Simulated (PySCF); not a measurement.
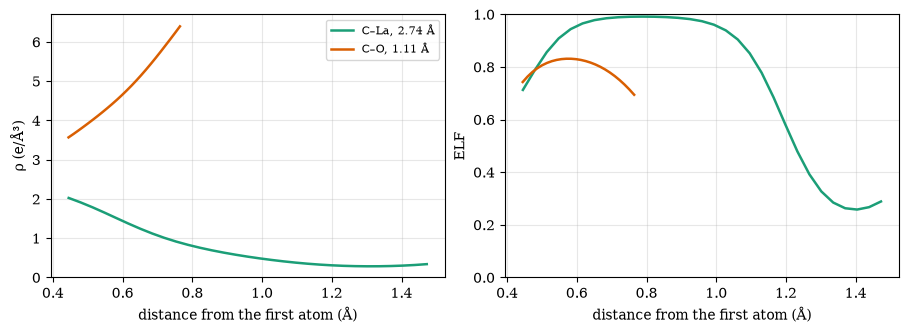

Figure. CLaO (charge +3). Electron density and electron localisation function along straight lines between neighbouring atoms. The curves leave out the atomic cores.

Core potentials replace the inner electrons of La.

All numbers below come from RKS PBE0, La def2-SVP with ECP46, C def2-SVP, O def2-SVP; non-relativistic Hamiltonian with scalar-relativistic core potentials where named; density fitting (PySCF).

```xyz
3

La    0.0000    0.0000   -0.6935
C     0.0000    0.0000    2.0458
O     0.0000    0.0000    3.1576
```

### Compare the contacts.

C–La (2.74 Å): ρ at the midpoint is about 0.29 e/Å³; the ELF peaks at about 1 in the valence shell of C, 0.8 Å from its nucleus, and drops to about 0.25 between the two atoms.
C–O (1.11 Å): ρ at the midpoint is about 4.3 e/Å³; the ELF peaks at about 0.85 between the atoms; a short, multiple covalent bond.
